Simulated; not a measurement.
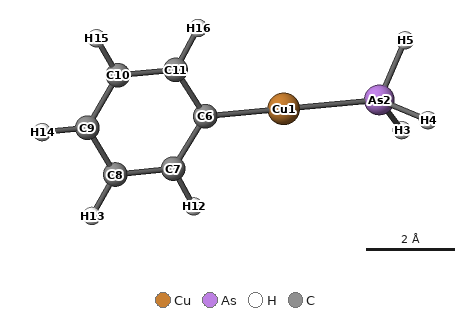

**Figure 1.** The structure as given in the input (ball-and-stick view, seen at a tilt; atoms are numbered from 1 in the order of the input). Sticks mark near contacts. Bond lengths as drawn: As–Cu 2.29 Å, As–H 1.51 Å, C–C 1.40 to 1.41 Å, C–Cu 1.89 Å and C–H 1.09 to 1.10 Å.

# What a change does: single-point calculation on C6H8AsCu

System: C6H8AsCu (Cu(AsH3)Ph).
Method of the first run: RKS PBE-D4/def2-TZVP.

The geometry comes from this level: r2SCAN-D4/def2-SVP. Text and figures count atoms from 1; the logs count them from 0 in places.

The input, the first run:
```yaml
crystal:
  periodic: [false, false, false]
  atoms:
    - {symbol: Cu, position_ang: [-0.019746, -0.063131, 1.734737]}
    - {symbol: As, position_ang: [-0.028235, -0.060919, 4.025075]}
    - {symbol: H, position_ang: [-1.040852, -0.866195, 4.809982]}
    - {symbol: H, position_ang: [-0.227560, 1.238747, 4.774121]}
    - {symbol: H, position_ang: [1.189758, -0.516564, 4.798530]}
    - {symbol: C, position_ang: [-0.002361, -0.022470, -0.157173]}
    - {symbol: C, position_ang: [-1.192687, -0.090820, -0.915690]}
    - {symbol: C, position_ang: [-1.187565, -0.051483, -2.315147]}
    - {symbol: C, position_ang: [0.021255, 0.057801, -3.009564]}
    - {symbol: C, position_ang: [1.218414, 0.126174, -2.290171]}
    - {symbol: C, position_ang: [1.200414, 0.086033, -0.890850]}
    - {symbol: H, position_ang: [-2.161465, -0.175648, -0.407775]}
    - {symbol: H, position_ang: [-2.132664, -0.105719, -2.866984]}
    - {symbol: H, position_ang: [0.030343, 0.089135, -4.103899]}
    - {symbol: H, position_ang: [2.172449, 0.211997, -2.822272]}
    - {symbol: H, position_ang: [2.160491, 0.143064, -0.362930]}
basis:
  gaussian: {orbitals: def2-TZVP, initial_orbitals: start.molden}
hamiltonian: {xc: pbe, dispersion: d4}
scf: {omitted_lower_state_checks: [starts]}
output: {orbitals: {seedname: orbitals}}
```

Command:
```bash
dft run in.yaml --threads 2 --pin off --events-out ev --progress --plain --max-ram 32768MiB --backend cuda --devices 0, --max-vram 18GiB
```

Hardware: 2 CPU threads, shared host.

Output (the first run):
```
Functional definition: PBE
  parameter kappa = 0.804
  parameter beta = 0.06672455060314922
  exchange = pbe_x(kappa = kappa, mu = beta*pi^2/3)
  correlation = pbe_c(beta = beta)
these checks for a lower state are left out or cut short: starts
2258 factors; their error is unknown
mean field evaluation 1: about -111812.5100 eV, gradient 1.4e1 eV
mean field evaluation 2: about -111812.7595 eV, gradient 4.1e-1 eV
mean field evaluation 4: about -111812.6815 eV, gradient 7.0e-1 eV
mean field evaluation 8: about -111812.6822 eV, gradient 9.6e-6 eV
mean field -111812.68220094 eV, -4109.0402815265 hartree, gradient 9.6e-6 eV, S^2 0.000000; 0 other end points of the search recorded, 0 dependent functions left out
reference -111812.68226675 eV, -4109.0402839449 hartree; 53, 53 occupied and 274, 274 virtual orbitals, 2258 factors
Total energy: -111813.15875386 eV, -4109.0577945234 hartree
Checks for a lower state left out: starts
```

The input of the second run differs as follows (lines with − go, lines with + come):
```diff
-hamiltonian: {xc: pbe, dispersion: d4}
+hamiltonian: {xc: {name: wB97X-V}}
```

How does the second run compare with the first run?

The total energies belong to different models, so their difference says nothing on which is more stable or more accurate. The HOMO goes from −4.99 to −8.21 eV. The LUMO goes from −1.57 to 1.25 eV.

Output (the second run):
```
Functional definition: wB97X-V
  parameter omega = 0.3/bohr
  parameter cx = 0.167
  parameter cx1 = 0.603
  parameter cx2 = 1.194
  parameter css0 = 0.556
  parameter css1 = -0.257
  parameter cos0 = 1.219
  parameter cos1 = -1.850
  parameter b = 6.0
  parameter c = 0.01
  exchange = spin_sum(e_x_unif_sr(omega)*poly(b97_u_x, 1 - cx, cx1, cx2)) + cx*exact_x_sr(omega) + exact_x_lr(omega)
  correlation = spin_sum(e_c_pw_same_spin*poly(b97_u_same, css0, css1))
      + integral(e_c_pw_opposite_spin*poly(b97_u_opposite, cos0, cos1)) + vv10(b, c)
these checks for a lower state are left out or cut short: starts
2372 factors; their error is unknown
536 factors; integrals over basis functions are off by at most 1.1e-5 eV
mean field evaluation 1: about -111824.5198 eV, gradient 1.0e1 eV
mean field evaluation 2: about -111824.6133 eV, gradient 1.6e-1 eV
mean field evaluation 4: about -111824.7830 eV, gradient 1.0e-3 eV
mean field -111824.78301021 eV, -4109.4849780648 hartree, gradient 1.2e-5 eV, S^2 0.000000; 0 other end points of the search recorded, 0 dependent functions left out
reference -111824.78300719 eV, -4109.4849779538 hartree; 53, 53 occupied and 274, 274 virtual orbitals, 2372 factors
Total energy: -111824.78300719 eV, -4109.4849779538 hartree
Checks for a lower state left out: starts
```

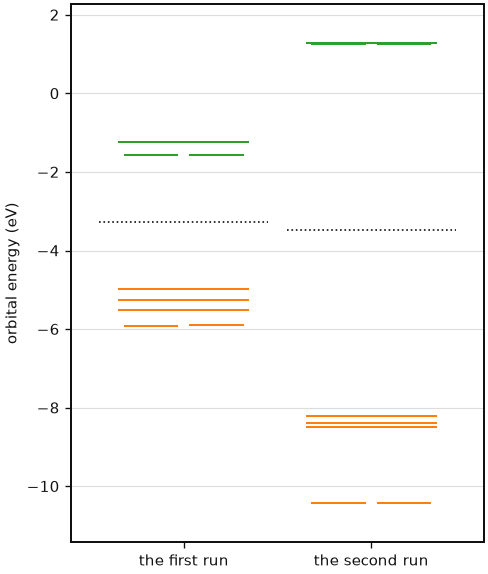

**Figure 2.** The five highest filled and three lowest empty orbital energies of the two runs; the dotted lines part filled from empty levels. The HOMO–LUMO gap is 3.42 eV in the first run and 9.46 eV in the second run.

The two runs side by side:

```tsv
quantity	the first run	the second run
outcome	converged	converged
total energy (hartree)	−4109.057795	−4109.484978
HOMO (eV)	−4.99	−8.21
LUMO (eV)	−1.57	1.25
basis functions	327	327
wall time (shared host)	8.5 s	17 s
```

Hardware for the timed runs behind this: one NVIDIA H100 GPU, with 2 threads of AMD EPYC 7R13. The machines and some GPUs were shared, and the program was a development build.
